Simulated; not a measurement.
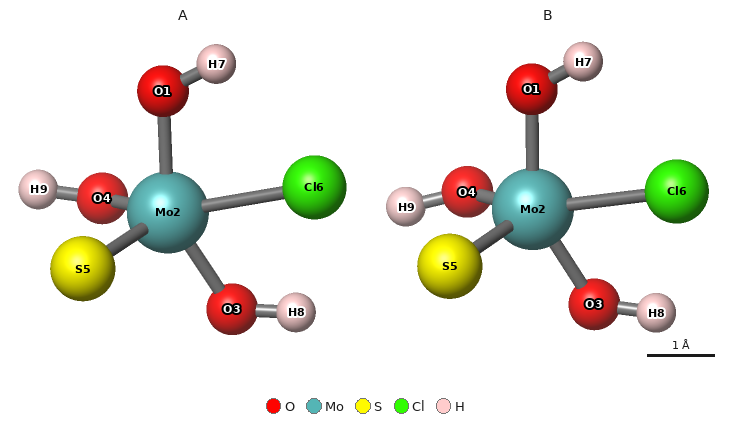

Two geometries of MoH$_{3}$SO$_{3}$Cl, drawn at one scale. One is the start of a relaxation, the other its converged end. A ball-and-stick model, seen at a tilt.

Level of theory: RKS PBE0-D4/def2-TZVP. Set-up: force threshold 0.005 eV/Å; at most 150 steps.

> Which one is relaxed?

Structure B is the relaxed one. The start comes from PBE-D4/def2-SVP. The energy falls by 1.69 kcal/mol in 18 geometry steps. Largest force component: 0.88 eV/Å at the start, 0.0016 eV/Å at the end. The atom that moves furthest after the best rigid fit is H9 (0.27 Å). Largest moves by element: H 0.27 Å, O 0.11 Å, Cl 0.09 Å, Mo 0.05 Å, S 0.05 Å. Among the contacts that change: Mo2–Cl6 2.463 → 2.426 Å, Mo2–S5 2.118 → 2.082 Å, O1–Mo2 1.886 → 1.861 Å, O1–H7 0.981 → 0.963 Å. Among the angles between lasting bonds that change: Mo2–O1–H7 117.7° → 120.6°, S5–Mo2–Cl6 109.2° → 107.2°. Among other motions, groups turn about Mo2–O4 by about 30°. The run took 2 min on 4 threads of Arm Neoverse V2, on a shared host.
